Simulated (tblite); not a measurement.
**Geometry relaxation, with input and output: C₅H₁₀NOSi (part 1 of 2)**

The run: geometry relaxation of C₅H₁₀NOSi, multiplicity 2, SMILES C=N[Si]1CCCCO1. Method and program: GFN2-xTB geometry optimisation, gas phase (tblite 0.8.0).

It belongs to a series of runs on one base structure; here: H removed from Si.

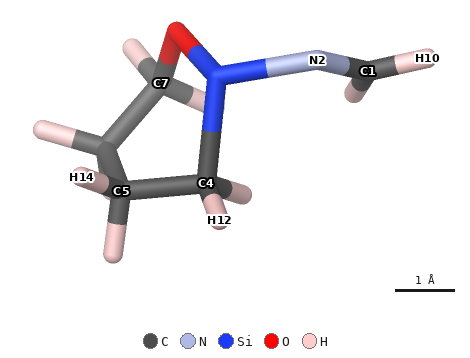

Figure 1. The input geometry (stick view, seen at a tilt; atoms are numbered from 1 in the order of the input).

### Input file
```
{"job": {"kind": "relax", "xc": "GFN2-xTB", "basis": "xTB"}, "charge": 0, "multiplicity": 2}
C      3.000600     0.717000    -0.323400
N      2.478300     0.254300     0.738400
Si     0.774600    -0.033100     1.013300
C      0.240800    -1.280300    -0.295100
C     -1.285400    -1.244200    -0.227900
C     -1.839300     0.091500    -0.627700
C     -0.889500     1.247600    -0.514700
O     -0.201800     1.352800     0.686100
H      2.422400     0.998800    -1.196700
H      4.062500     0.838500    -0.341400
H      0.528300    -0.847500    -1.257800
H      0.638800    -2.289000    -0.103600
H     -1.632800    -1.968000    -0.991800
H     -1.651500    -1.602300     0.746400
H     -2.090300     0.028800    -1.720800
H     -2.826200     0.276300    -0.133600
H     -0.217000     1.295500    -1.407700
H     -1.521300     2.169600    -0.583000
```

The first line tells a small driver script what to run in tblite; the rest is the geometry in Å.

Machine: 1 CPU thread, shared host.

Run as:
```bash
OMP_NUM_THREADS=1 python <driver script> task.json out
```

### What the program printed
```
step      E/eV     max force
  0    -665.54573    1.987
  1    -665.75134    1.123
  2    -665.81712    0.722
  3    -665.85922    0.548
  4    -665.89157    0.302
  5    -665.90203    0.266
  6    -665.91418    0.268
  7    -665.92373    0.276
  8    -665.93408    0.309
  9    -665.94268    0.303
 10    -665.95062    0.227
 11    -665.95809    0.221
 12    -665.96642    0.246
 13    -665.97620    0.242
 14    -665.98809    0.320
 15    -666.00281    0.342
 16    -666.02000    0.379
 17    -666.03875    0.434
 18    -666.06036    0.444
 19    -666.08456    0.397
 20    -666.11395    0.504
 21    -666.14998    0.748
 22    -666.18012    0.499
 23    -666.19152    1.437
 24    -666.22411    0.347
 25    -666.23555    0.271
 26    -666.25834    0.272
 27    -666.27275    0.278
 28    -666.29013    0.209
 29    -666.29784    0.167
 30    -666.30391    0.167
 31    -666.31010    0.220
 32    -666.31645    0.185
 33    -666.32192    0.210
 34    -666.32717    0.182
 35    -666.33221    0.187
 36    -666.33954    0.193
 37    -666.34741    0.245
 38    -666.35653    0.278
 39    -666.36782    0.299
 40    -666.38209    0.316
 41    -666.39637    0.273
 42    -666.40236    0.482
 43    -666.40875    0.508
 44    -666.41828    0.199
 45    -666.42578    0.156
 46    -666.44348    0.148
 47    -666.45043    0.212
 48    -666.45395    0.162
 49    -666.45763    0.136
 50    -666.46168    0.148
 51    -666.46566    0.157
 52    -666.46889    0.120
 53    -666.47107    0.124
 54    -666.47290    0.102
 55    -666.47469    0.102
 56    -666.47655    0.110
 57    -666.47876    0.113
 58    -666.48122    0.119
 59    -666.48353    0.107
 60    -666.48560    0.105
 61    -666.48743    0.093
 62    -666.48919    0.091
 63    -666.49083    0.095
 64    -666.49245    0.090
 65    -666.49419    0.104
 66    -666.49633    0.102
 67    -666.49894    0.119
 68    -666.50161    0.136
 69    -666.50370    0.150
 70    -666.50603    0.137
 71    -666.50902    0.152
 72    -666.51346    0.187
 73    -666.51939    0.215
 74    -666.52641    0.241
 75    -666.53312    0.190
 76    -666.53739    0.178
 77    -666.53945    0.282
 78    -666.54156    0.182
 79    -666.54427    0.096
 80    -666.54606    0.157
 81    -666.54869    0.213
 82    -666.55114    0.144
 83    -666.55398    0.138
 84    -666.55619    0.190
 85    -666.55809    0.183
 86    -666.56063    0.131
 87    -666.56444    0.154
 88    -666.56991    0.152
 89    -666.57413    0.176
 90    -666.57763    0.159
 91    -666.58102    0.326
 92    -666.58607    0.163
 93    -666.59167    0.116
 94    -666.60097    0.510
 95    -666.61142    0.231
 96    -666.62278    0.293
 97    -666.61356    0.871
 98    -666.63810    0.354
 99    -666.64726    0.266
100    -666.66373    0.291
101    -666.67514    0.640
102    -666.69405    0.237
103    -666.70451    0.295
104    -666.71641    0.269
105    -666.72472    0.448
106    -666.73537    0.375
107    -666.74314    0.244
108    -666.74962    0.210
109    -666.75340    0.141
110    -666.75670    0.166
111    -666.75962    0.107
112    -666.76145    0.146
113    -666.76292    0.081
114    -666.76396    0.071
115    -666.76465    0.084
116    -666.76555    0.064
117    -666.76669    0.070
118    -666.76799    0.088
119    -666.76951    0.094
120    -666.77097    0.095
121    -666.77226    0.088
122    -666.77352    0.085
123    -666.77500    0.088
124    -666.77665    0.093
125    -666.77813    0.110
126    -666.77911    0.072
127    -666.77978    0.055
128    -666.78032    0.049
129    -666.78077    0.049
130    -666.78110    0.047
131    -666.78135    0.030
132    -666.78156    0.030
133    -666.78174    0.028
134    -666.78188    0.024
135    -666.78199    0.024
136    -666.78209    0.026
137    -666.78217    0.022
138    -666.78222    0.013
139    -666.78226    0.013
140    -666.78230    0.015
141    -666.78236    0.019
142    -666.78243    0.019
143    -666.78251    0.019
144    -666.78259    0.022
145    -666.78271    0.030
146    -666.78293    0.047
147    -666.78324    0.053
148    -666.78356    0.039
149    -666.78380    0.031
150    -666.78398    0.031
151    -666.78417    0.037
152    -666.78442    0.042
153    -666.78463    0.028
154    -666.78477    0.021
155    -666.78486    0.023
156    -666.78498    0.029
157    -666.78516    0.041
158    -666.78538    0.046
159    -666.78555    0.036
160    -666.78564    0.024
161    -666.78570    0.020
162    -666.78575    0.019
163    -666.78584    0.023
164    -666.78597    0.031
165    -666.78614    0.038
166    -666.78640    0.041
167    -666.78675    0.044
168    -666.78708    0.069
169    -666.78718    0.093
170    -666.78757    0.046
171    -666.78775    0.022
172    -666.78786    0.018
173    -666.78793    0.029
174    -666.78797    0.016
175    -666.78803    0.017
176    -666.78808    0.015
177    -666.78811    0.018
178    -666.78816    0.020
179    -666.78822    0.036
180    -666.78833    0.031
181    -666.78844    0.037
182    -666.78860    0.030
183    -666.78868    0.025
184    -666.78875    0.013
185    -666.78877    0.011
186    -666.78879    0.008
```

### Trajectory as extended XYZ (Å, eV, eV/Å), 12 of the 187 frames kept, from step=0 to step=186
```
18
Properties=species:S:1:pos:R:3:forces:R:3 step=0 energy=-665.54573
C     3.0006    0.7170   -0.3234   -0.8310  -0.3640   1.1750
N     2.4783    0.2543    0.7384    0.3100   0.1540  -0.6250
Si    0.7746   -0.0331    1.0133    0.1390   1.5750   0.1940
C     0.2408   -1.2803   -0.2951   -0.4080   0.0080   0.7380
C    -1.2854   -1.2442   -0.2279    0.0620  -1.7680  -0.5390
C    -1.8393    0.0915   -0.6277   -1.5560  -0.0580  -1.2250
C    -0.8895    1.2476   -0.5147   -0.6320   1.8450  -0.3810
O    -0.2018    1.3528    0.6861    1.0090  -1.5270   0.1340
H     2.4224    0.9988   -1.1967    0.1020   0.1910  -0.2910
H     4.0625    0.8385   -0.3414    0.4620   0.1170  -0.1500
H     0.5283   -0.8475   -1.2578    0.2730  -0.5920  -0.0110
H     0.6388   -2.2890   -0.1036   -0.1860   0.4500  -0.5020
H    -1.6328   -1.9680   -0.9918   -0.1730  -0.0330   0.4480
H    -1.6515   -1.6023    0.7464    0.1710   0.2630  -0.2200
H    -2.0903    0.0288   -1.7208    0.0660   0.1660   0.6650
H    -2.8262    0.2763   -0.1336    0.8890   0.0220  -0.0430
H    -0.2170    1.2955   -1.4077   -0.1270  -0.1830   0.6210
H    -1.5213    2.1696   -0.5830    0.4300  -0.2660   0.0120
18
Properties=species:S:1:pos:R:3:forces:R:3 step=17 energy=-666.03875
C     3.1195    0.8510   -0.3035    0.0610  -0.0870   0.1300
N     2.5663    0.1420    0.5944   -0.3360   0.1660  -0.1960
Si    0.8794   -0.0201    0.9152   -0.0250   0.3010  -0.3120
C     0.1969   -1.3684   -0.2319    0.0170  -0.0240   0.0020
C    -1.3243   -1.2605   -0.2956   -0.0740   0.0090   0.0100
C    -1.9271    0.0926   -0.7146    0.1350   0.1170   0.1160
C    -0.9630    1.2643   -0.5572    0.1920   0.0150   0.1670
O    -0.2097    1.1874    0.6377    0.1640   0.1100   0.0050
H     2.6106    1.3583   -1.1339    0.0600   0.0450   0.2710
H     4.1992    0.9276   -0.2826    0.0690   0.0540  -0.0750
H     0.6449   -1.1930   -1.2134   -0.0730  -0.0390  -0.0760
H     0.4687   -2.3776    0.0581   -0.0090  -0.1210   0.0080
H    -1.6929   -2.0213   -0.9788   -0.1750  -0.2070   0.0310
H    -1.6953   -1.4591    0.7087   -0.0780  -0.2960   0.0140
H    -2.2906    0.0958   -1.7416    0.1300  -0.1300  -0.1090
H    -2.7936    0.2738   -0.0785   -0.0480   0.0500   0.0260
H    -0.2653    1.3174   -1.4022   -0.0830  -0.0480  -0.0370
H    -1.5323    2.1963   -0.5215    0.0730   0.0850   0.0260
18
Properties=species:S:1:pos:R:3:forces:R:3 step=34 energy=-666.32717
C     3.3548    1.1049   -0.2421   -0.0060  -0.0320   0.0060
N     2.6006    0.1139    0.1009    0.0400   0.0340   0.0040
Si    0.9887   -0.0404    0.4978    0.0320  -0.0060   0.0090
C     0.0812   -1.5403   -0.2197    0.0400   0.0670  -0.0380
C    -1.4352   -1.3115   -0.2570   -0.0410   0.0390   0.0320
C    -1.9535    0.0783   -0.6910    0.0320   0.0790   0.0510
C    -0.9725    1.2487   -0.5889    0.0620   0.0960   0.0160
O    -0.1035    1.1749    0.5140    0.0120  -0.0750   0.0300
H     2.9887    2.0467   -0.6476    0.0170  -0.0330   0.1360
H     4.4264    0.9838   -0.1668   -0.0130  -0.0360  -0.0430
H     0.4381   -1.7166   -1.2323    0.1030   0.0130  -0.0950
H     0.2896   -2.4493    0.3428   -0.0560  -0.0170  -0.0670
H    -1.8761   -2.0447   -0.9349   -0.0290  -0.1050   0.0380
H    -1.8356   -1.5221    0.7350    0.0420   0.0220   0.0960
H    -2.3048    0.0592   -1.7252    0.0190  -0.0780   0.0290
H    -2.8095    0.3138   -0.0584   -0.0940  -0.0240  -0.0270
H    -0.3668    1.3228   -1.4986   -0.0290  -0.0380  -0.0970
H    -1.5193    2.1844   -0.4692   -0.1320   0.0920  -0.0840
18
Properties=species:S:1:pos:R:3:forces:R:3 step=51 energy=-666.46566
C     3.4457    1.0785   -0.0872   -0.0980  -0.0020   0.0180
N     2.5869    0.1192   -0.0200    0.0490   0.0750  -0.0220
Si    0.9824   -0.0161    0.4098    0.0280   0.0320  -0.0840
C     0.0690   -1.4879   -0.3572    0.1330   0.0490  -0.0190
C    -1.4252   -1.2749   -0.1188    0.0800  -0.0820   0.0420
C    -1.9903    0.0243   -0.7102   -0.0510  -0.0860   0.0190
C    -1.0391    1.2275   -0.6790   -0.0040  -0.0020   0.0000
O    -0.1109    1.2036    0.3778   -0.0180  -0.0030   0.0720
H     3.2030    2.1310    0.0552    0.0720  -0.1300  -0.0500
H     4.4613    0.8189   -0.3471    0.0300   0.0360   0.0870
H     0.2825   -1.5236   -1.4267   -0.0390  -0.0290  -0.0220
H     0.3838   -2.4431    0.0594   -0.0690   0.0040  -0.0350
H    -1.9919   -2.1096   -0.5374   -0.0260  -0.0470  -0.0250
H    -1.5980   -1.2898    0.9589   -0.0340   0.0730   0.0550
H    -2.2707   -0.1356   -1.7522    0.0030  -0.0280  -0.0440
H    -2.9031    0.2584   -0.1633   -0.0550   0.0720   0.0370
H    -0.4900    1.2691   -1.6256    0.0490   0.0370  -0.0480
H    -1.6040    2.1566   -0.5777   -0.0510   0.0310   0.0200
18
Properties=species:S:1:pos:R:3:forces:R:3 step=68 energy=-666.50161
C     3.5446    1.0720   -0.0166    0.0500  -0.0010  -0.0090
N     2.6320    0.1586   -0.1070   -0.0920  -0.0610   0.0800
Si    1.0130    0.0283    0.2214   -0.0330  -0.0730  -0.0770
C     0.0554   -1.4696   -0.4432    0.0130   0.0120   0.0280
C    -1.4134   -1.2510   -0.0620    0.0530  -0.0140   0.0570
C    -2.0326   -0.0133   -0.7154    0.0240  -0.0320  -0.0110
C    -1.1146    1.2205   -0.6951    0.0000   0.0320  -0.0170
O    -0.1318    1.1964    0.3162    0.0280  -0.0070  -0.0450
H     3.3486    2.1229    0.1491   -0.0260   0.0570  -0.0110
H     4.5727    0.7714   -0.1439    0.0130  -0.0430   0.0060
H     0.1494   -1.5510   -1.5300    0.0050   0.0120   0.0980
H     0.4050   -2.4106   -0.0211   -0.0070   0.0200  -0.0570
H    -2.0185   -2.1185   -0.3397    0.0440  -0.0300  -0.0190
H    -1.4862   -1.1462    1.0233    0.0260  -0.0210   0.0250
H    -2.2603   -0.2340   -1.7591   -0.0470   0.0000  -0.0390
H    -2.9757    0.2004   -0.2086    0.0310   0.0550   0.0010
H    -0.6077    1.2935   -1.6636   -0.0040   0.0780  -0.0430
H    -1.6887    2.1365   -0.5457   -0.0780   0.0160   0.0330
```

The GFN2-xTB geometry optimisation behind this (18 atoms in its input) took 1.2 s (wall time) on one thread of Arm Neoverse V2, with a peak memory of 0.18 GiB. The machine was shared, so the time is rough.
